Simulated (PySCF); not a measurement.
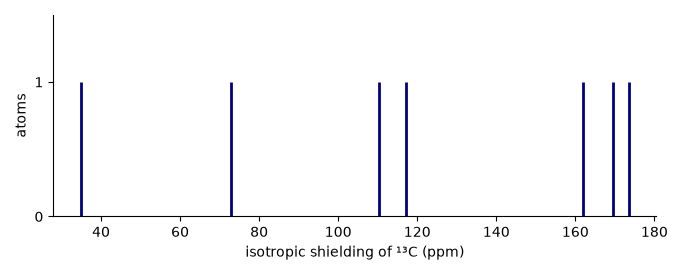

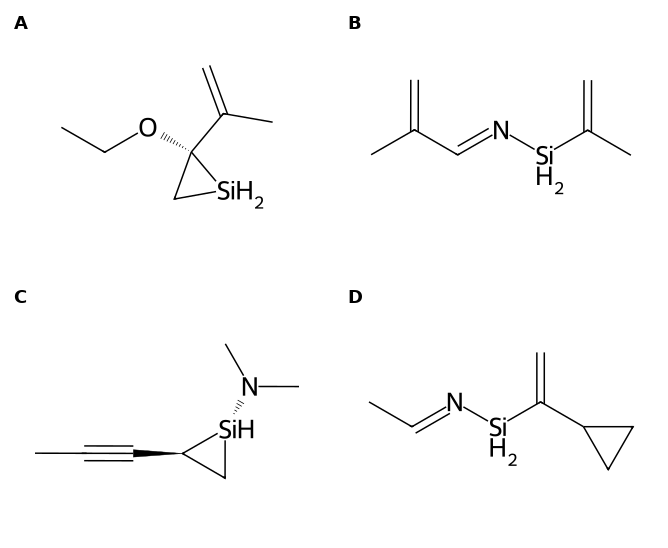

The sticks are computed shieldings of one of the molecules, for one fixed geometry (GFN2-xTB) with near-equal lines merged to their mean. Low shielding means a high chemical shift. Method: GIAO PBE0/pcSseg-1 NMR shielding, non-relativistic, gas phase (PySCF 2.14.0).

Question: Which molecule gives this pattern?

Answer: A, `C=C(C)[C@]1(OCC)C[SiH2]1`. Its 7 C atoms give lines at 34.8, 72.9, 110.3, 117.2, 162.0, 169.4, 173.5 ppm.

The geometry is semi-empirical. Around Si such bond lengths and angles can be off by a tenth of an ångström or more and by several degrees, and values that hang on the shape move with them.

Timing: 4 timed runs behind this (PBE0/pcSseg-1 NMR shielding; inputs of 22 to 23 atoms) took 83 s to 1.8 min of wall time each, on one thread of Arm Neoverse N1. The hosts were shared with other jobs, which can slow a run.
